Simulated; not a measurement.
# Frequency calculation of SiBr4

The run: frequency calculation of SiBr4, SMILES Br[Si](Br)(Br)Br. Method and program: HF/6-31G*, RHF.

The geometry was optimised with HF/6-31G*. Figures and captions count atoms from 1; the log counts them from 0 in places.

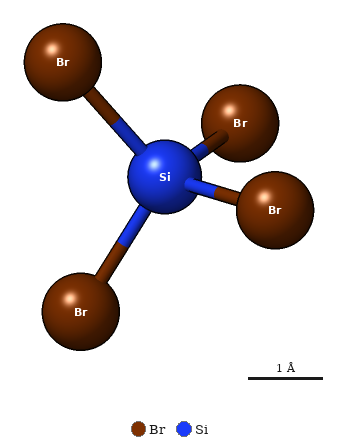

The input geometry (ball-and-stick view, seen at a tilt).

**The input**
```yaml
basis:
  gaussian:
    orbitals: "6-31G*"
crystal:
  periodic: [false, false, false]
  atoms:
    - {symbol: Br, position_ang: [-1.204889, 0.110914, 1.843305]}
    - {symbol: Si, position_ang: [0.000008, -0.000006, -0.000044]}
    - {symbol: Br, position_ang: [1.847908, -1.135616, 0.397073]}
    - {symbol: Br, position_ang: [-1.160995, -1.013421, -1.577107]}
    - {symbol: Br, position_ang: [0.517958, 2.038119, -0.663237]}
hamiltonian:
  xc: hf
phonons:
  temperatures:
    t_min: 298.15
    t_max: 298.15
    t_step: 1
```

Launched with:
```bash
dft run job.yaml --threads 1 --pin off --max-ram 3480MiB --events-out events.jsonl --progress --plain --runs-dir runs
```

**What the program printed**
```
Functional definition: HF
  name "HF"
  exchange = exact_x
  correlation = 0
1570 factors; integrals over basis functions are off by at most 8.1e-5 eV
mean field evaluation 1: about -287827.2717 eV, gradient 2.4e1 eV
mean field evaluation 2: about -287827.3130 eV, gradient 2.4e1 eV
mean field evaluation 4: about -287829.1926 eV, gradient 1.9e0 eV
mean field evaluation 8: about -287829.2185 eV, gradient 1.3e-1 eV
mean field -287829.21862614 eV, -10577.5286868590 hartree, gradient 1.8e-5 eV, S^2 0.000000; 0 other end points of the search recorded, 0 dependent functions left out
the calculation of the forces begins
reference -287829.21862614 eV, -10577.5286868590 hartree; 77, 77 occupied and 82, 82 virtual orbitals, 1570 factors
these checks for a lower state are left out or cut short: stability, starts, cluster_reference, orbital_swaps, neighbouring_geometries, increment
1570 factors; integrals over basis functions are off by at most 8.1e-5 eV
mean field evaluation 16: about -287829.2186 eV, gradient 5.4e-5 eV
mean field -287829.21860630 eV, -10577.5286861300 hartree, gradient 1.6e-6 eV, S^2 0.000000; 0 other end points of the search recorded, 0 dependent functions left out
[... from here on the field's lines of each further geometry are left out, up to the last ...]
the calculation of the forces begins
reference -287829.21861641 eV, -10577.5286865015 hartree; 77, 77 occupied and 82, 82 virtual orbitals, 1570 factors
these checks for a lower state are left out or cut short: stability, starts, cluster_reference, orbital_swaps, neighbouring_geometries, increment
1570 factors; integrals over basis functions are off by at most 8.1e-5 eV
mean field evaluation 192: about -287829.2186 eV, gradient 1.4e-6 eV
mean field -287829.21861685 eV, -10577.5286865175 hartree, gradient 1.4e-6 eV, S^2 0.000000; 0 other end points of the search recorded, 0 dependent functions left out
the calculation of the forces begins
reference -287829.21861685 eV, -10577.5286865175 hartree; 77, 77 occupied and 82, 82 virtual orbitals, 1570 factors
Total energy: -287829.21862614 eV, -10577.5286868590 hartree
Atom 0 at    -1.204889     0.110914     1.843305 Å, force    -0.000029    -0.000017    -0.000090 eV/Å
Atom 1 at     0.000008    -0.000006    -0.000044 Å, force    -0.000058     0.000014     0.000220 eV/Å
Atom 2 at     1.847908    -1.135616     0.397073 Å, force    -0.000248     0.000161    -0.000280 eV/Å
Atom 3 at    -1.160995    -1.013421    -1.577107 Å, force     0.000391     0.000278     0.000239 eV/Å
Atom 4 at     0.517958     2.038119    -0.663237 Å, force    -0.000055    -0.000436    -0.000089 eV/Å
Dipole moment:     0.000013    -0.000005    -0.000052 e Å
Vibrations: 93.85 93.85 146.51 146.52 146.52 261.44 521.76 521.78 521.79 cm⁻¹, zero-point energy 0.152130 eV
```

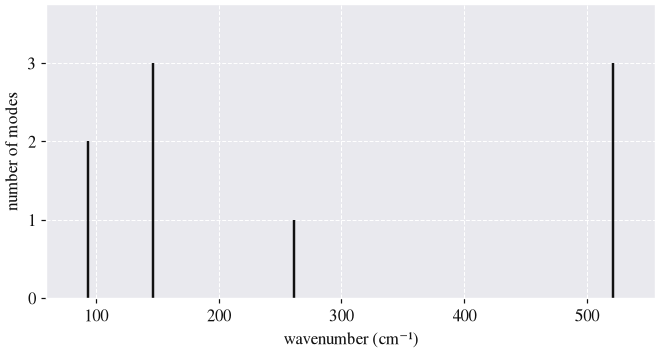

Harmonic vibrational wavenumbers from the force constants; neighbouring modes closer than 3 cm⁻¹ are counted in one stick. 9 modes from 94 to 522 cm⁻¹, none imaginary.

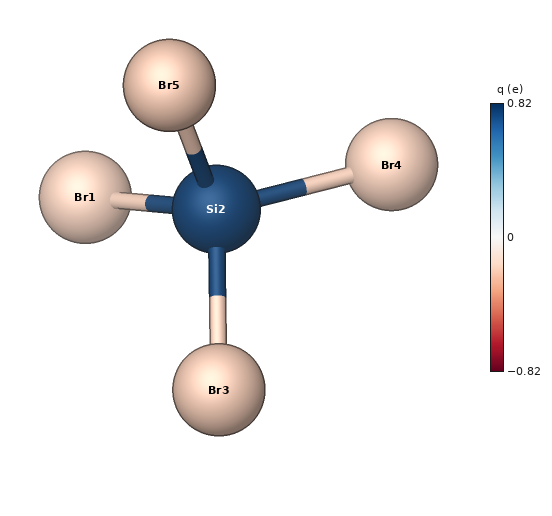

Mulliken charges, as the colour of each atom (ball-and-stick view, seen at a tilt; atoms are numbered from 1 in the order of the input). By element: Br −0.20 and Si +0.79 e.

**Summary**

- outcome: converged
- total energy: −10577.528687 hartree
- basis functions: 159
- largest force: 0.001 eV/Å
- zero-point energy: 0.005591 hartree
- dipole moment: 0.00 D
- wavenumbers, lowest and highest: 94 and 522 cm⁻¹
- hardware: 1 thread of Arm Neoverse V1, 24 GiB of memory available, shared host
- wall time: 5.7 min
- peak memory: 0.57 GiB
